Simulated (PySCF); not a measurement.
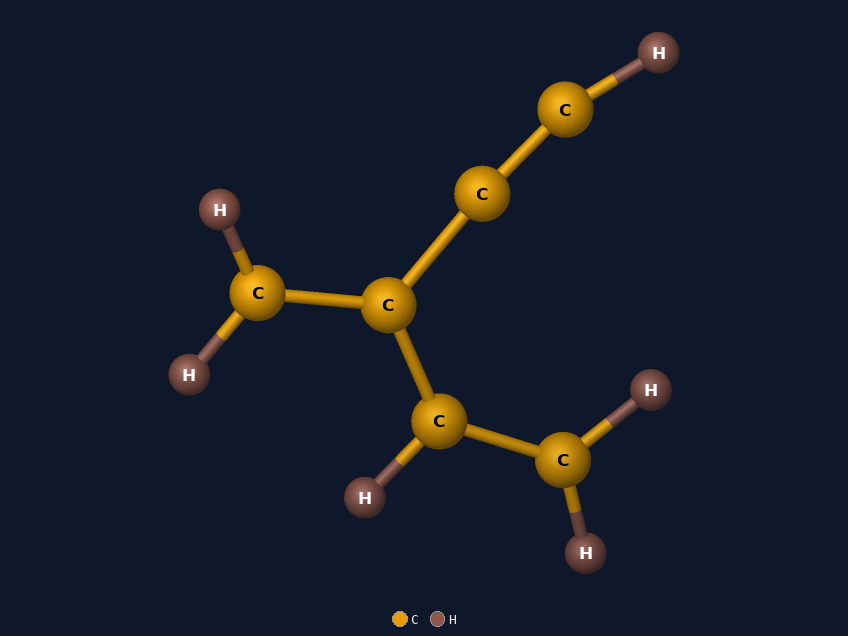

Geometry: a frame of a GFN2-xTB molecular-dynamics simulation, not a minimum. Method: PBE0/def2-SVPD, gas phase (PySCF 2.14.0). Excitations: vertical, linear response.

What does the calculation give?

The species is C₆H₆ (`C#CC(=C)C=C`).
- dipole moment: 0.50 D
- HOMO energy (Kohn–Sham orbital): −6.80 eV
- LUMO energy (Kohn–Sham orbital): −1.59 eV
- HOMO–LUMO gap: 5.21 eV
- mean static polarisability: 76.0 bohr³
- lowest vertical singlet excitation: 5.11 eV
- its oscillator strength: 0.309

The TDDFT PBE0/def2-SVPD run behind this (12 atoms in its input) took 37 s on one thread (processor not recorded).
